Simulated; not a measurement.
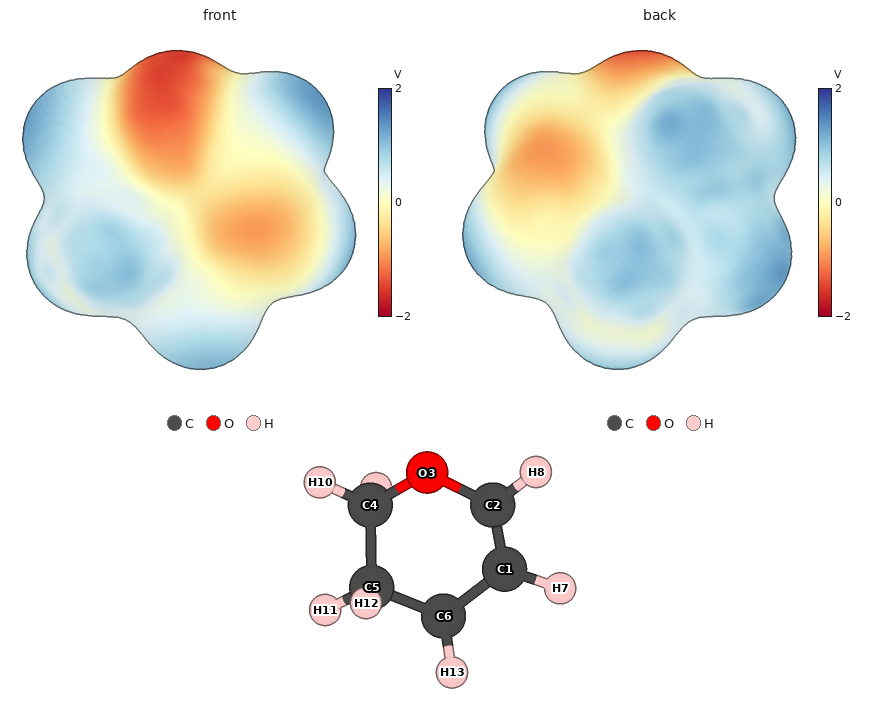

Figure 1: C5H8O. The molecular electrostatic potential painted on the density surface at 0.004 e/bohr³, seen from the front and from behind; the colour scale runs from red (negative) to blue (positive). The bare structure is drawn below in the same view.

Geometry: PBE0-D4/def2-TZVP.

Computed with an electronic-structure code, RKS PBE0-D4/def2-TZVPP.

```yaml
atoms:
  - { symbol: C, position_ang: [-0.2339, 0.5656, 1.2948] }
  - { symbol: C, position_ang: [-1.4169, 0.2733, 0.7597] }
  - { symbol: O, position_ang: [-1.6173, -0.2365, -0.4765] }
  - { symbol: C, position_ang: [-0.4709, -0.2087, -1.3154] }
  - { symbol: C, position_ang: [0.7774, -0.6615, -0.5871] }
  - { symbol: C, position_ang: [1.0508, 0.2680, 0.5882] }
  - { symbol: H, position_ang: [-0.2176, 0.9925, 2.2901] }
  - { symbol: H, position_ang: [-2.3549, 0.4177, 1.2835] }
  - { symbol: H, position_ang: [-0.3394, 0.8166, -1.6863] }
  - { symbol: H, position_ang: [-0.7075, -0.8549, -2.1615] }
  - { symbol: H, position_ang: [1.6183, -0.6857, -1.2849] }
  - { symbol: H, position_ang: [0.6216, -1.6828, -0.2265] }
  - { symbol: H, position_ang: [1.7610, -0.1963, 1.2798] }
  - { symbol: H, position_ang: [1.5294, 1.1927, 0.2421] }
```

Where is the surface potential most negative and most positive?

Answer. The most negative region (about −1.5 V, or −35 kcal/mol for a unit charge) lies over O3, the most positive (about +1.3 V, or +30 kcal/mol for a unit charge) over H8, H10 and H11. O3 is a likely acceptor of a hydrogen bond.

The PBE0-D4/def2-TZVPP single point behind this (14 atoms in its input) took 3.1 s on 4 threads of Arm Neoverse V2. Launch command: `dft run in.yaml --threads 4 --pin off --events-out ev --progress --plain --max-ram 10444MiB`. The host was shared, and the program was a development build.
